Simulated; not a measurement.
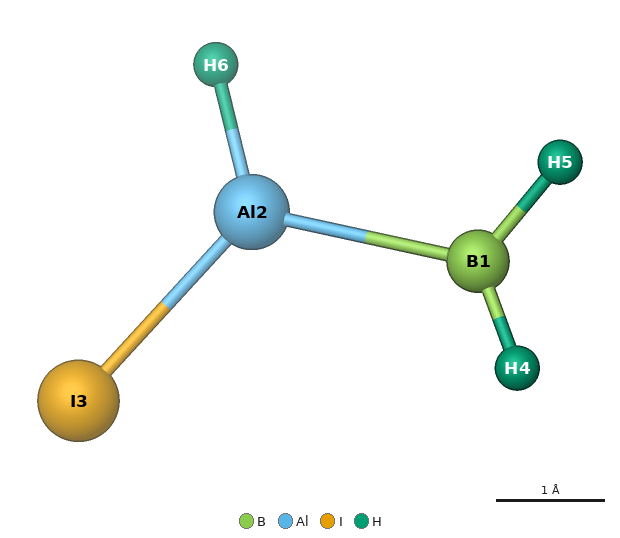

Source: calculation with the program.

Orthographic view. Atoms fade into the background with distance from the viewer. Geometry: atoms displaced at random (about 0.07 Å) from a stationary point of GFN2-xTB.

Write a Z-matrix (Å, degrees) in the order of the atom numbers, with these reference atoms: 2 to 1; 3 to 2, 1; 4 to 1, 2, 3; 5 to 1, 4, 2; 6 to 2, 1, 4.

```
B  
Al   1   2.274
I    2   2.382   1   120.3
H    1   1.087   2   124.8   3     1.8
H    1   1.211   4   115.9   2   175.2
H    2   1.446   1   118.6   4  -178.7
```

The CCSD(T)/def2-TZVPP run behind this (6 atoms in its input) took 92 s (wall time) on 4 threads (processor not recorded). The program was a development build.
